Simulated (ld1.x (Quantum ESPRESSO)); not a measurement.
## Pseudopotential generation, with input and output: As

System: arsenic (As, Z = 33), core [Ar] 3d10, reference valence 4s2 4p3, valence charge 5.
Method: ultrasoft potential, LDA (PZ), scalar-relativistic, made with ld1.x (Quantum ESPRESSO) 7.5.

### Input
```
 &input
   title='As', zed=33., rel=1, dft='PZ', iswitch=3,
   config='[Ar] 3d10 4s2 4p3 4d-2',
   nld=3, rlderiv=2.45, eminld=-3.0, emaxld=5.0, deld=0.02
 /
 &inputp
   pseudotype=3, tm=.true., lloc=2,
   nlcc=.false.,
   file_pseudopw='As.UPF', file_wfcaegen='ae.wfc', file_wfcncgen='nc.wfc', file_beta='beta', file_chi='chi', file_wfcusgen='us.wfc'
 /
5
4S  1  0   2.00   0.00  1.00  1.25  0.0
4S  1  0   0.00  -0.55  1.00  1.25  0.0
4P  2  1   3.00   0.00  1.90  2.20  0.0
4P  2  1   0.00   0.40  1.90  2.20  0.0
4D  3  2  -2.00   0.05  2.25  2.25  0.0
 &test
   configts(1)='4s2 4p3'
 /
```

Hardware: 1 CPU thread, shared host.

Launched with:
```bash
ld1.x < As.in > As.out
```

### The program's output
```
     Program LD1 v.7.5
     --------------------------- All-electron run ----------------------------

     As
     scalar relativistic calculation

     atomic number is 33.00
     dft =PZ   lsd =0 sic =0 latt =0  beta=0.20 tr2=1.0E-14
     Exchange-correlation= PZ
                           (   1   1   0   0   0   0   0)
     mesh =1209 r(mesh) =  99.83237 a.u. xmin = -7.00 dx = 0.01250
     1 Ry =  13.60569312 eV, c = 137.03599908

     n l     nl                  e(Ry)          e(Ha)          e(eV)
     1 0     1S 1( 2.00)      -859.8456      -429.9228    -11698.7957
     2 0     2S 1( 2.00)      -109.0973       -54.5486     -1484.3438
     2 1     2P 1( 6.00)       -95.7674       -47.8837     -1302.9813
     3 0     3S 1( 2.00)       -13.9278        -6.9639      -189.4976
     3 1     3P 1( 6.00)        -9.8057        -4.9028      -133.4130
     3 2     3D 1(10.00)        -3.0056        -1.5028       -40.8935
     4 0     4S 1( 2.00)        -1.0806        -0.5403       -14.7027
     4 1     4P 1( 3.00)        -0.3930        -0.1965        -5.3475

     final scf error:  7.8E-15 reached in  28 iterations

     Etot =   -4515.501452 Ry,   -2257.750726 Ha,  -61436.527055 eV

     Ekin =    4600.780690 Ry,    2300.390345 Ha,   62596.810194 eV
     Encl =  -10890.482353 Ry,   -5445.241176 Ha, -148172.560854 eV
     Eh   =    1935.205793 Ry,     967.602896 Ha,   26329.816144 eV
     Exc  =    -161.005582 Ry,     -80.502791 Ha,   -2190.592539 eV

     normalization and overlap integrals

     s(1S/1S) =  1.000000  <r> =   0.0456  <r2> =    0.0028  r(max) =   0.0299
     s(2S/2S) =  1.000000  <r> =   0.2031  <r2> =    0.0486  r(max) =   0.1701
     s(2P/2P) =  1.000000  <r> =   0.1774  <r2> =    0.0385  r(max) =   0.1358
     s(3S/3S) =  1.000000  <r> =   0.5995  <r2> =    0.4144  r(max) =   0.5239
     s(3P/3P) =  1.000000  <r> =   0.6180  <r2> =    0.4492  r(max) =   0.5239
     s(3D/3D) =  1.000000  <r> =   0.6789  <r2> =    0.5836  r(max) =   0.4740
     s(4S/4S) =  1.000000  <r> =   1.9315  <r2> =    4.3058  r(max) =   1.6136
     s(4P/4P) =  1.000000  <r> =   2.5451  <r2> =    7.6983  r(max) =   1.9709

     ------------------------ End of All-electron run ------------------------

     --------------------- Generating US pseudopotential ---------------------

      Generating local pot.: lloc=2, matching radius rcloc =   2.2500

      Wfc   4S  rcut= 1.003  Using Troullier-Martins method
      Wfc-us  4S rcutus= 1.257  Estimated cut-off energy=    75.20 Ry

      Wfc   4S  rcut= 1.003  Using Troullier-Martins method
      Wfc-us  4S rcutus= 1.257  Estimated cut-off energy=    75.73 Ry

      Wfc   4P  rcut= 1.922  Using Troullier-Martins method
      Wfc-us  4P rcutus= 2.178  Estimated cut-off energy=    16.03 Ry

      Wfc   4P  rcut= 1.922  Using Troullier-Martins method
      Wfc-us  4P rcutus= 2.178  Estimated cut-off energy=    17.92 Ry

       Warning: n=1, l=0 expected 0 nodes, found 1
       Setting wfc to zero for this iteration
       (This warning will only be printed once per wavefunction)

       Zero norm: self consistency problem; state:  1 (l=  0, j=0.0)

     ------------------- End of pseudopotential generation -------------------

     --------------------------- All-electron run ----------------------------

     As
     scalar relativistic calculation

     atomic number is 33.00
     dft =PZ   lsd =0 sic =0 latt =0  beta=0.20 tr2=1.0E-14
     Exchange-correlation= PZ
                           (   1   1   0   0   0   0   0)
     mesh =1209 r(mesh) =  99.83237 a.u. xmin = -7.00 dx = 0.01250
     1 Ry =  13.60569312 eV, c = 137.03599908

     n l     nl                  e(Ry)          e(Ha)          e(eV)
     1 0     1S 1( 2.00)      -859.8456      -429.9228    -11698.7957
     2 0     2S 1( 2.00)      -109.0973       -54.5486     -1484.3438
     2 1     2P 1( 6.00)       -95.7674       -47.8837     -1302.9813
     3 0     3S 1( 2.00)       -13.9278        -6.9639      -189.4976
     3 1     3P 1( 6.00)        -9.8057        -4.9028      -133.4130
     3 2     3D 1(10.00)        -3.0056        -1.5028       -40.8935
     4 0     4S 1( 2.00)        -1.0806        -0.5403       -14.7027
     4 1     4P 1( 3.00)        -0.3930        -0.1965        -5.3475

     final scf error:  7.8E-15 reached in  28 iterations

     Etot =   -4515.501452 Ry,   -2257.750726 Ha,  -61436.527055 eV

     Ekin =    4600.780690 Ry,    2300.390345 Ha,   62596.810194 eV
     Encl =  -10890.482353 Ry,   -5445.241176 Ha, -148172.560854 eV
     Eh   =    1935.205793 Ry,     967.602896 Ha,   26329.816144 eV
     Exc  =    -161.005582 Ry,     -80.502791 Ha,   -2190.592539 eV

     normalization and overlap integrals

     s(1S/1S) =  1.000000  <r> =   0.0456  <r2> =    0.0028  r(max) =   0.0299
     s(2S/2S) =  1.000000  <r> =   0.2031  <r2> =    0.0486  r(max) =   0.1701
     s(2P/2P) =  1.000000  <r> =   0.1774  <r2> =    0.0385  r(max) =   0.1358
     s(3S/3S) =  1.000000  <r> =   0.5995  <r2> =    0.4144  r(max) =   0.5239
     s(3P/3P) =  1.000000  <r> =   0.6180  <r2> =    0.4492  r(max) =   0.5239
     s(3D/3D) =  1.000000  <r> =   0.6789  <r2> =    0.5836  r(max) =   0.4740
     s(4S/4S) =  1.000000  <r> =   1.9315  <r2> =    4.3058  r(max) =   1.6136
     s(4P/4P) =  1.000000  <r> =   2.5451  <r2> =    7.6983  r(max) =   1.9709

     ------------------------ End of All-electron run ------------------------

     Computing logarithmic derivative in   2.45288
       Zero norm: self consistency problem; state:  1 (l=  0, j=0.0)
       Zero norm: self consistency problem; state:  1 (l=  0, j=0.0)
       Zero norm: self consistency problem; state:  1 (l=  0, j=0.0)
       Zero norm: self consistency problem; state:  1 (l=  0, j=0.0)
       Zero norm: self consistency problem; state:  1 (l=  0, j=0.0)
       Zero norm: self consistency problem; state:  1 (l=  0, j=0.0)
       Zero norm: self consistency problem; state:  1 (l=  0, j=0.0)
       Zero norm: self consistency problem; state:  1 (l=  0, j=0.0)
       Zero norm: self consistency problem; state:  1 (l=  0, j=0.0)
       Zero norm: self consistency problem; state:  1 (l=  0, j=0.0)
       Zero norm: self consistency problem; state:  1 (l=  0, j=0.0)
       Zero norm: self consistency problem; state:  1 (l=  0, j=0.0)
       Zero norm: self consistency problem; state:  1 (l=  0, j=0.0)

       Warning: n=2, l=1 expected 0 nodes, found 1
       Setting wfc to zero for this iteration
       (This warning will only be printed once per wavefunction)

       Zero norm: self consistency problem; state:  1 (l=  0, j=0.0)
       Zero norm: self consistency problem; state:  1 (l=  0, j=0.0)
       Zero norm: self consistency problem; state:  1 (l=  0, j=0.0)
       Zero norm: self consistency problem; state:  1 (l=  0, j=0.0)
       Zero norm: self consistency problem; state:  1 (l=  0, j=0.0)
       Zero norm: self consistency problem; state:  1 (l=  0, j=0.0)
       Zero norm: self consistency problem; state:  1 (l=  0, j=0.0)
       Zero norm: self consistency problem; state:  1 (l=  0, j=0.0)
       Zero norm: self consistency problem; state:  1 (l=  0, j=0.0)
       Zero norm: self consistency problem; state:  1 (l=  0, j=0.0)
       Zero norm: self consistency problem; state:  1 (l=  0, j=0.0)
       Zero norm: self consistency problem; state:  1 (l=  0, j=0.0)
       Zero norm: self consistency problem; state:  1 (l=  0, j=0.0)
       Zero norm: self consistency problem; state:  1 (l=  0, j=0.0)
       Zero norm: self consistency problem; state:  1 (l=  0, j=0.0)
       Zero norm: self consistency problem; state:  1 (l=  0, j=0.0)
       Zero norm: self consistency problem; state:  1 (l=  0, j=0.0)
       Zero norm: self consistency problem; state:  1 (l=  0, j=0.0)
       Zero norm: self consistency problem; state:  1 (l=  0, j=0.0)
       Zero norm: self consistency problem; state:  1 (l=  0, j=0.0)
       Zero norm: self consistency problem; state:  1 (l=  0, j=0.0)
       Zero norm: self consistency problem; state:  1 (l=  0, j=0.0)
       Zero norm: self consistency problem; state:  1 (l=  0, j=0.0)
       Zero norm: self consistency problem; state:  1 (l=  0, j=0.0)
       Zero norm: self consistency problem; state:  1 (l=  0, j=0.0)
       Zero norm: self consistency problem; state:  1 (l=  0, j=0.0)
       Zero norm: self consistency problem; state:  1 (l=  0, j=0.0)
       Zero norm: self consistency problem; state:  1 (l=  0, j=0.0)
       Zero norm: self consistency problem; state:  1 (l=  0, j=0.0)
       Zero norm: self consistency problem; state:  1 (l=  0, j=0.0)
       Zero norm: self consistency problem; state:  1 (l=  0, j=0.0)
       Zero norm: self consistency problem; state:  1 (l=  0, j=0.0)
       Zero norm: self consistency problem; state:  1 (l=  0, j=0.0)
       Zero norm: self consistency problem; state:  1 (l=  0, j=0.0)
       Zero norm: self consistency problem; state:  1 (l=  0, j=0.0)
       Zero norm: self consistency problem; state:  1 (l=  0, j=0.0)
       Zero norm: self consistency problem; state:  1 (l=  0, j=0.0)
       Zero norm: self consistency problem; state:  1 (l=  0, j=0.0)
       Zero norm: self consistency problem; state:  1 (l=  0, j=0.0)
       Zero norm: self consistency problem; state:  1 (l=  0, j=0.0)
       Zero norm: self consistency problem; state:  1 (l=  0, j=0.0)
       Zero norm: self consistency problem; state:  1 (l=  0, j=0.0)
       Zero norm: self consistency problem; state:  1 (l=  0, j=0.0)
       Zero norm: self consistency problem; state:  1 (l=  0, j=0.0)
       Zero norm: self consistency problem; state:  1 (l=  0, j=0.0)
       Zero norm: self consistency problem; state:  1 (l=  0, j=0.0)

 %%%%%%%%%%%%%%%%%%%%%%%%%%%%%%%%%%%%%%%%%%%%%%%%%%%%%%%%%%%%%%%%%%%%%%%%%%%%%%
     Error in routine run_pseudo (1):
     Errors in PS-KS equation
 %%%%%%%%%%%%%%%%%%%%%%%%%%%%%%%%%%%%%%%%%%%%%%%%%%%%%%%%%%%%%%%%%%%%%%%%%%%%%%

     stopping ...
```

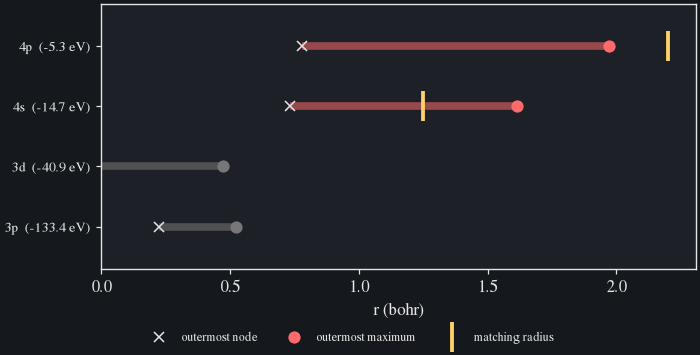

*Outer shells of the all-electron reference atom: each bar runs from the outermost node (or the nucleus) to the outermost maximum of u(r); the tick is the radius chosen for the pseudo-wave. Shells without a tick have no pseudo-wave of their own. Levels, nodes and maxima are from ld1.x, scalar-relativistic.*

- Radii against the shells: 4s: 1.25 bohr, between node and maximum; 4p: 2.20 bohr, outside the maximum.

### What the run reported

- outcome: ended with an error
- wall time: 0.64 s

### Diagnosis

The generator stopped with the message “run_pseudo: Errors in PS-KS equation”. In words: the pseudo-atom solver did not find the valence states with the expected number of nodes, which is the usual sign of a ghost state.
